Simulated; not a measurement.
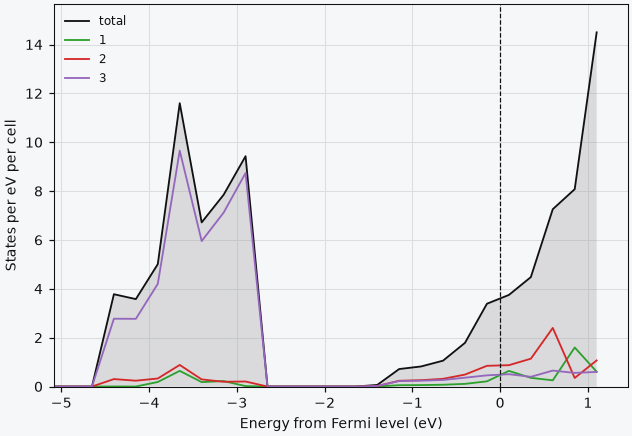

Density of states. Energies are counted from the Fermi level. The partial curves are projected on Löwdin-orthogonalised atomic shells; they sum to less than the total at higher energies, where shells without a projector contribute.

System: K2LiCaS2 (defect cell), 6 atoms in the cell, cell charge −1 e.

Level of theory: DFT with PBE, PAW plane waves, no spin polarisation, 4×4×2 k mesh, 420 eV cutoff, Fermi-Dirac smearing of 0.1 eV.

**The numbered curves are projections. Which is which? The candidates: K, Li, S.**

1 is Li; 2 is K; 3 is S.

**Metal or insulator, and how many states lie at the Fermi level?**

It is a metal. The density of states at the Fermi level is about 3.6 per eV and cell (mean within 0.25 eV), or 0.6 per atom.

The atoms aren't at rest in this cell (largest force 0.4 eV/Å), so the relaxed material can differ. The cell carries a charge of -1 e on a uniform background.

Timing: the run behind this (6 atoms in its input) took 11 s of wall time on one thread (processor not recorded). The program was a development build.
